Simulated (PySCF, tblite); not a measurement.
# C₁₁H₁₀O₂S: excited states

Aim: compute the excited states of C₁₁H₁₀O₂S (`CS(=O)(=O)c1cccc2ccccc12`).

Programs: tblite 0.8.0 and PySCF 2.14.0, with routines of our own; each step states its level. All values are computed. Atoms count from 0.

### Step 1. The starting structure

24 atoms, charge 0, multiplicity 1; geometry from: force field or distance geometry start.

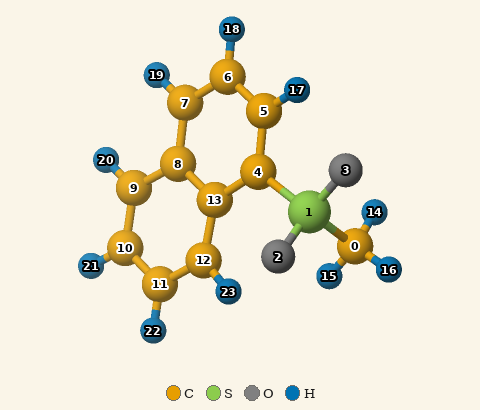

The starting geometry (carbon amber, sulfur green, oxygen grey, hydrogen blue).

### Step 2. Geometry optimisation with GFN2-xTB

Job settings and geometry (Å):

```
{"job": {"kind": "relax", "xc": "GFN2-xTB", "basis": "xTB"}, "charge": 0, "multiplicity": 1}
C      2.997800    -0.089900    -0.753300
S      2.354500    -0.056800     0.897000
O      2.320000    -1.422400     1.416900
O      3.112100     0.960300     1.615400
C      0.682800     0.530300     0.728200
C      0.417700     1.829400     1.187100
C     -0.842800     2.383600     1.044300
C     -1.845700     1.644800     0.443700
C     -1.613400     0.333100    -0.024500
C     -2.674300    -0.374900    -0.623700
C     -2.492200    -1.674700    -1.096000
C     -1.255800    -2.285300    -0.956200
C     -0.199600    -1.587300    -0.352500
C     -0.332100    -0.259000     0.112000
H      2.912400     0.925900    -1.172400
H      2.424800    -0.799500    -1.342600
H      4.038500    -0.388500    -0.705500
H      1.199100     2.417900     1.667500
H     -1.047400     3.388200     1.416900
H     -2.832100     2.093900     0.343300
H     -3.655700     0.089400    -0.731500
H     -3.317200    -2.206200    -1.551100
H     -1.099000    -3.294600    -1.291100
H      0.735800    -2.138000    -0.264400
```

Run with:

```sh
$ OMP_NUM_THREADS=1 python excited_run.py task.json out
```

One launch serves the whole session: the jobs run in the order shown.

Log:

```text
step      E/eV     max force
  0   -1088.19212    1.668
  1   -1088.31637    0.655
  2   -1088.34161    0.401
  3   -1088.36171    0.317
  4   -1088.38093    0.360
  5   -1088.39136    0.251
  6   -1088.39960    0.216
  7   -1088.40610    0.305
  8   -1088.41019    0.155
  9   -1088.41188    0.083
 10   -1088.41308    0.093
 11   -1088.41442    0.108
 12   -1088.41576    0.099
 13   -1088.41691    0.072
 14   -1088.41781    0.066
 15   -1088.41853    0.059
 16   -1088.41913    0.064
 17   -1088.41965    0.055
 18   -1088.42011    0.047
 19   -1088.42049    0.050
 20   -1088.42078    0.051
 21   -1088.42103    0.042
 22   -1088.42126    0.034
 23   -1088.42148    0.037
 24   -1088.42169    0.037
 25   -1088.42189    0.036
 26   -1088.42210    0.036
 27   -1088.42228    0.029
 28   -1088.42242    0.027
 29   -1088.42254    0.027
 30   -1088.42264    0.026
 31   -1088.42271    0.021
 32   -1088.42278    0.020
 33   -1088.42284    0.022
 34   -1088.42293    0.028
 35   -1088.42303    0.028
 36   -1088.42314    0.027
 37   -1088.42324    0.024
 38   -1088.42336    0.030
 39   -1088.42353    0.042
 40   -1088.42374    0.046
 41   -1088.42399    0.038
 42   -1088.42425    0.040
 43   -1088.42453    0.039
 44   -1088.42478    0.039
 45   -1088.42497    0.034
 46   -1088.42509    0.026
 47   -1088.42521    0.029
 48   -1088.42532    0.032
 49   -1088.42541    0.024
 50   -1088.42548    0.019
 51   -1088.42554    0.018
 52   -1088.42560    0.019
 53   -1088.42565    0.020
 54   -1088.42571    0.017
 55   -1088.42576    0.015
 56   -1088.42580    0.013
 57   -1088.42584    0.013
 58   -1088.42588    0.014
 59   -1088.42592    0.012
 60   -1088.42596    0.012
 61   -1088.42598    0.011
 62   -1088.42600    0.010
 63   -1088.42602    0.010
```

Along the way: (not every step is listed)

| step | energy from step 0 (eV) | largest force (eV/Å) |
| --- | --- | --- |
| 0 | 0.0000 | 1.6684 |
| 1 | -0.1243 | 0.6545 |
| 2 | -0.1495 | 0.4006 |
| 3 | -0.1696 | 0.3172 |
| 4 | -0.1888 | 0.3598 |
| 5 | -0.1992 | 0.2512 |
| 6 | -0.2075 | 0.2161 |
| 7 | -0.2140 | 0.3046 |
| 8 | -0.2181 | 0.1551 |
| 13 | -0.2248 | 0.0720 |
| 18 | -0.2280 | 0.0467 |
| 23 | -0.2294 | 0.0367 |
| 28 | -0.2303 | 0.0271 |
| 33 | -0.2307 | 0.0225 |
| 38 | -0.2312 | 0.0300 |
| 43 | -0.2324 | 0.0389 |
| 48 | -0.2332 | 0.0318 |
| 53 | -0.2335 | 0.0199 |
| 58 | -0.2338 | 0.0137 |
| 59 | -0.2338 | 0.0124 |
| 60 | -0.2338 | 0.0122 |
| 61 | -0.2339 | 0.0110 |
| 62 | -0.2339 | 0.0099 |
| 63 | -0.2339 | 0.0097 |

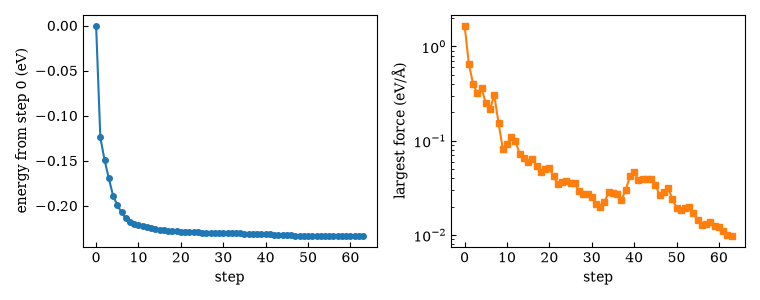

Energy and force, step by step.

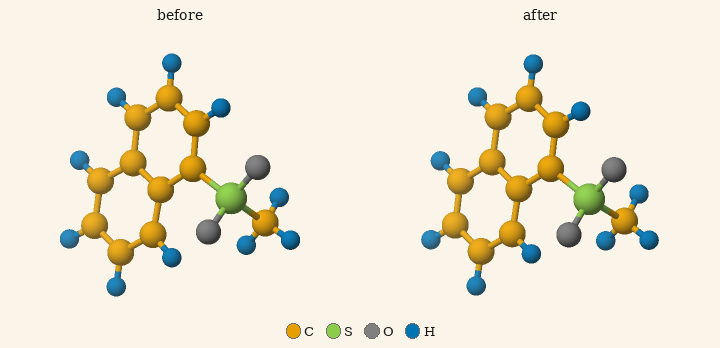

The geometry before (left) and after (right).

Close pairs (by a distance rule), those that changed most:

| bond | before (Å) | after (Å) | change (Å) |
| --- | --- | --- | --- |
| C0–S1 | 1.772 | 1.821 | +0.050 |
| C4–C5 | 1.403 | 1.365 | -0.038 |
| C11–C12 | 1.403 | 1.368 | -0.034 |
| C9–C10 | 1.395 | 1.367 | -0.028 |
| S1–O2 | 1.462 | 1.439 | -0.023 |
| C0–H14 | 1.102 | 1.082 | -0.020 |
| S1–O3 | 1.458 | 1.438 | -0.020 |
| C5–C6 | 1.384 | 1.403 | +0.018 |

The final coordinates are the input of the step that follows.

### Step 3. Harmonic vibrations with GFN2-xTB

Job settings and geometry (Å):

```
{"job": {"kind": "ir", "xc": "GFN2-xTB", "basis": "xTB"}, "charge": 0, "multiplicity": 1}
C      2.944008    -0.029425    -0.799586
S      2.326485    -0.112598     0.911581
O      2.348705    -1.487032     1.336580
O      3.078331     0.832034     1.692156
C      0.644555     0.503237     0.756257
C      0.426272     1.782218     1.181046
C     -0.834448     2.375484     1.020010
C     -1.843081     1.674504     0.419183
C     -1.643283     0.351830    -0.030461
C     -2.672526    -0.382481    -0.656171
C     -2.458356    -1.663277    -1.081896
C     -1.208954    -2.272675    -0.887627
C     -0.186088    -1.591803    -0.286048
C     -0.370982    -0.262444     0.147530
H      2.901688     1.006613    -1.109038
H      2.323653    -0.653993    -1.428861
H      3.966942    -0.384333    -0.796997
H      1.241238     2.316808     1.643165
H     -0.994927     3.384967     1.365787
H     -2.815751     2.123852     0.278952
H     -3.635774     0.088627    -0.789309
H     -3.250816    -2.218544    -1.561721
H     -1.060641    -3.291106    -1.215034
H      0.762015    -2.070699    -0.101939
```

Log:

```text
mode    cm-1     km/mol
  1      50.7      3.32
  2      72.7      2.83
  3     107.5      0.16
  4     141.2      1.22
  5     155.9      1.61
  6     170.7      2.35
  7     240.7      0.31
  8     260.2      0.66
  9     278.5      6.86
 10     305.7      3.84
 11     372.9     10.74
 12     416.2      6.91
 13     426.0     37.53
 14     436.7     34.74
 15     486.2     73.03
 16     501.7     38.17
 17     519.8      6.58
 18     530.8     26.93
 19     591.7      2.05
 20     641.3     11.07
 21     702.7    154.35
 22     722.0      6.01
 23     760.7     26.89
 24     779.6      0.45
 25     820.3     36.38
 26     833.6     13.22
 27     847.6     87.65
 28     857.5      6.76
 29     885.2      0.90
 30     908.1      0.09
 31     921.1      0.11
 32     926.9      1.09
 33     934.4      8.61
 34     939.2     19.53
 35    1081.1      2.34
 36    1105.9      2.55
 37    1112.3    344.65
 38    1149.7     54.23
 39    1171.4      4.05
 40    1177.5      7.34
 41    1196.7     11.29
 42    1226.3      9.19
 43    1239.6    246.37
 44    1257.6    139.18
 45    1269.4     33.20
 46    1342.1      0.89
 47    1355.5      2.15
 48    1381.9      2.87
 49    1420.0      0.36
 50    1426.4      4.34
 51    1433.7      9.87
 52    1444.3      2.96
 53    1500.5      2.95
 54    1554.5      0.50
 55    1604.7      0.55
 56    1608.4      1.63
 57    3065.2      1.14
 58    3074.3      1.76
 59    3078.3     12.00
 60    3082.7      1.47
 61    3083.5     39.29
 62    3087.5      6.23
 63    3092.7     51.79
 64    3096.2     29.51
 65    3108.2      5.26
 66    3120.3      3.70
```

Which atoms move in the most intense modes:

| cm⁻¹ | km/mol | atoms |
| --- | --- | --- |
| 486 | 73.0 | O3 19 %, O2 18 %, S1 14 % |
| 703 | 154.3 | S1 35 %, C0 34 % |
| 848 | 87.7 | H16 26 %, C7 14 %, C0 10 % |
| 1112 | 344.6 | O2 32 %, O3 31 %, S1 23 % |
| 1150 | 54.2 | C4 14 %, H22 13 %, H21 13 %, H18 11 % |
| 1240 | 246.4 | S1 25 %, O3 17 %, H23 15 %, O2 14 % |
| 1258 | 139.2 | H23 24 %, S1 19 %, O3 11 %, H20 11 % |
| 3093 | 51.8 | H21 45 %, H22 34 % |

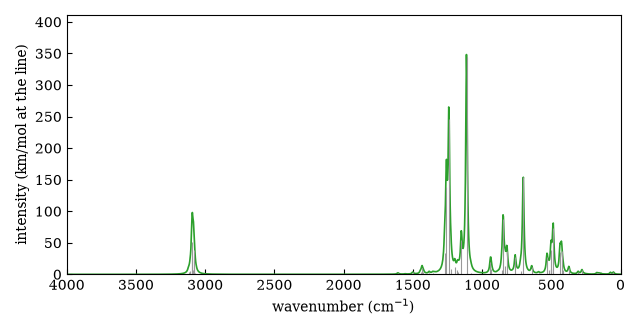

The infrared spectrum from these modes, unscaled. Lines are broadened to a width of 14 cm⁻¹ (Lorentzian).

### Step 4. Excited states: TDA wB97X-D/def2-SVP

The job, as its differences from that of step 3:

```diff
@@ -1,2 +1,2 @@
-{"job": {"kind": "ir", "xc": "GFN2-xTB", "basis": "xTB"}, "charge": 0, "multiplicity": 1}
+{"job": {"kind": "states", "xc": "wB97X-D", "basis": "def2-SVP", "tda": true, "soc": true, "nstates": 8, "ntriplets": 4, "nquad": 4}, "charge": 0, "multiplicity": 1}
 C      2.944008    -0.029425    -0.799586
```

Level: TDA wB97X-D/def2-SVP excited states, vertical, gas phase, spin-orbit mean-field couplings.

Log:

```text
coarse grid: 21944 points
cycle   1  E = -972.5790525674  dE =  3.956e+00  |g| = 1.211e+00  |ddm| = 6.418e+00
cycle   2  E = -972.2679989937  dE =  3.111e-01  |g| = 1.826e+00  |ddm| = 3.365e+00
cycle   3  E = -972.8783275556  dE = -6.103e-01  |g| = 1.033e-01  |ddm| = 2.082e+00
cycle   4  E = -972.8802385667  dE = -1.911e-03  |g| = 6.787e-02  |ddm| = 2.285e-01
cycle   5  E = -972.8814034470  dE = -1.165e-03  |g| = 1.405e-02  |ddm| = 1.007e-01
cycle   6  E = -972.8814576354  dE = -5.419e-05  |g| = 3.855e-03  |ddm| = 2.233e-02
cycle   7  E = -972.8814625775  dE = -4.942e-06  |g| = 1.320e-03  |ddm| = 6.985e-03
final grid: 211176 points
cycle   8  E = -973.0153537918  dE = -1.571e-04  |g| = 4.305e-03  |ddm| = 7.301e-02
cycle   9  E = -973.0153571450  dE = -3.353e-06  |g| = 3.300e-03  |ddm| = 1.174e-02
cycle  10  E = -973.0153592984  dE = -2.153e-06  |g| = 1.124e-03  |ddm| = 4.442e-03
cycle  11  E = -973.0153595201  dE = -2.216e-07  |g| = 4.940e-04  |ddm| = 1.688e-03
cycle  12  E = -973.0153595745  dE = -5.449e-08  |g| = 6.482e-05  |ddm| = 6.414e-04
cycle  13  E = -973.0153595765  dE = -1.914e-09  |g| = 2.852e-05  |ddm| = 1.800e-04
cycle  14  E = -973.0153595768  dE = -3.827e-10  |g| = 1.579e-05  |ddm| = 6.514e-05
converged SCF energy = -973.0153595768

Singlet excitations
state   eV       nm        f     d(h-e)  d(exc)  Lambda  PR(NTO)  |dmu|/D   mu/D   main configurations
  1   4.7353   261.8   0.00562   0.154   3.187   0.641   2.030    0.358    5.256   H-1->L 0.54, H->L+1 0.44
  2   4.8542   255.4   0.14902   0.756   3.468   0.864   1.250    2.071    6.388   H->L 0.88, H-1->L+1 0.09
  3   5.8374   212.4   0.00307   1.997   3.783   0.398   1.031    6.224    4.249   H-2->L 0.89
  4   6.3907   194.0   0.00229   1.564   3.936   0.460   1.549    4.737    3.229   H-3->L 0.64, H->L+2 0.17, H-4->L 0.10
  5   6.4599   191.9   0.52721   0.460   3.290   0.632   2.424                     H->L+2 0.22, H->L+1 0.18, H-1->L 0.15
  6   6.4842   191.2   0.16366   0.710   3.584   0.633   2.484                     H->L+2 0.22, H-3->L 0.17, H-4->L 0.14
  7   6.7477   183.7   0.40045   0.697   3.166   0.649   2.504                     H-4->L 0.27, H-1->L+2 0.20, H->L+1 0.11
  8   6.8731   180.4   0.45540   0.146   3.060   0.644   2.351                     H-4->L 0.30, H->L+2 0.20, H->L+1 0.11

Triplet excitations (Tamm-Dancoff)
state   eV     d(h-e)  d(exc)  Lambda  PR(NTO)   main configurations
  1   3.1385   0.173   3.038   0.850   1.214   H->L 0.89
  2   4.1542   0.220   3.157   0.634   1.268   H-1->L 0.87, H->L+1 0.09
  3   4.4917   0.076   2.657   0.700   2.051   H->L+2 0.38, H-4->L 0.28, H->L+1 0.17
  4   4.5800   0.182   3.045   0.660   1.496   H->L+1 0.71, H-1->L 0.09
S1 - T1 = 1.5968 eV

Spin-orbit couplings |<S|Hso|T>| (cm-1)
             T1       T2       T3       T4
S0        0.313    0.316    0.761    0.422
S1        0.083    0.015    0.040    0.025
S2        0.060    0.084    0.469    0.256
S3        0.923    0.755    0.756    0.677
S4        2.575    1.188    3.180    1.957
S5        1.263    0.510    1.452    0.901
S6        1.699    0.762    2.335    1.321
S7        0.793    0.166    0.990    1.011
S8        0.678    0.294    0.734    0.499
T1 sublevels (cm-1): 0.000 0.000 0.000   radiative rates (1/s): 0.0431 0.0142 0.0295
```

Run time: 2.9 min. Hardware: 1 thread of Arm Neoverse N1, shared host; peak memory 1.2 GiB.

From this job:

| quantity | value |
| --- | --- |
| S1 less T1 | 1.60 eV |

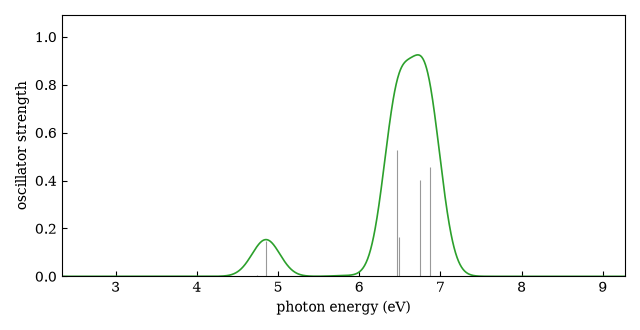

Absorption lines of the singlets. Lines are broadened to a width of 0.40 eV (Gaussian).

### Step 5. Outcome

| quantity | value |
| --- | --- |
| strongest single infrared mode (GFN2-xTB) | 1112 cm⁻¹, 345 km/mol |
| zero-point energy (GFN2-xTB) | 112.2 kcal/mol |
| S1 less T1 (step 4, TDA wB97X-D/def2-SVP) | 1.60 eV |

All 66 modes are real, so the xTB geometry is a minimum. The strongest single mode, at 1112 cm⁻¹, is spread over several atoms, O2, O3, S1 among them. Unscaled tight-binding wavenumbers are off by several per cent, some by more. Its intensities can rank the bands wrongly. In step 4, the number of triplets below S1 is at least 4, and the largest singlet-triplet spin-orbit coupling is S4–T3, 3.18 cm⁻¹.
